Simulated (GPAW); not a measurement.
# Polarising In2S2 monolayer with a field along the normal

The dipole of the cell at several fields, atoms fixed. What does the strongest field give, and what length does the slope stand for?

Set-up. GPAW 26.7.0, plane waves (400 eV), PAW setups, PBE, 9×9 mesh, a dipole layer in the vacuum; geometry relaxed without an applied field with GPAW. The cell's area is 13.25 Å², and e/ε0 = 180.95 V Å.

What came out, but for one run:

```tsv
field (V/Å)	dipole (e Å)
−0.2	−0.0994
−0.1	−0.0497
−0.05	−0.0249
0.05	0.0249
0.1	0.0497
0.2	0.0994
0.3	?
```

Q: What is the dipole at 0.3 V/Å?

**Working.** A line through the 6 points has the slope α = 0.497 e Å per V/Å and the intercept p₀ = −0.0000 e Å (r.m.s. residual 2.8e−05). At 0.3 V/Å it gives p = −0.0000 + 0.497 × 0.3 = 0.1491 e Å; the run gives 0.1492 e Å, so the response stays linear to 0.0 % of the induced part. Dividing by ε0 and the area: α/(ε0 A) = 0.497 × 180.95 / 13.25 = 6.79 Å, against 5.18 Å between the outer nuclei. For a gapped layer this length is t(1 − 1/ε), so it fixes ε only once a thickness t is chosen.

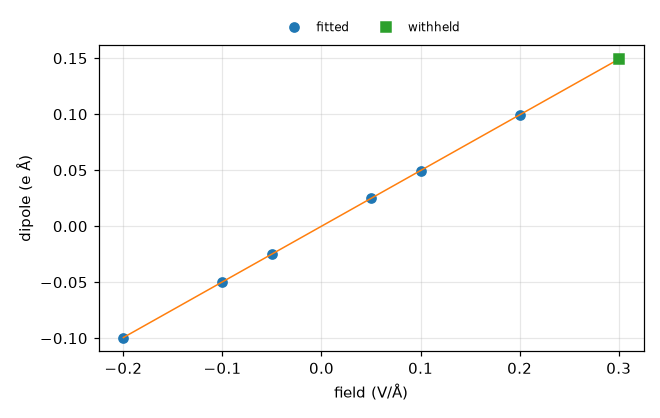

The line and the withheld run.

**Limits.** This is the electronic response alone; ions that move would add to it in polar layers. No run was spin-polarised, so magnetic states weren't tested. Spin-orbit coupling is left out, which matters for the heavier atoms here.

Measured cost of this study's runs, whether or not they are used above (GPAW, PBE, InS, 4 atoms, k-mesh 9×9), all on 1 thread of Arm Neoverse V1, shared host:

| run | cutoff | runs | wall time |
| --- | --- | --- | --- |
| relaxation | 600 eV | 1 | 9.7 min |
| whole script | 400 eV | 8 | 32 to 96 s each |

[Logs are printed without paths, hosts, clocks, repeated set-up lines and the standing remarks that a program may print on its own settings, such as how far it seeks lower states.]
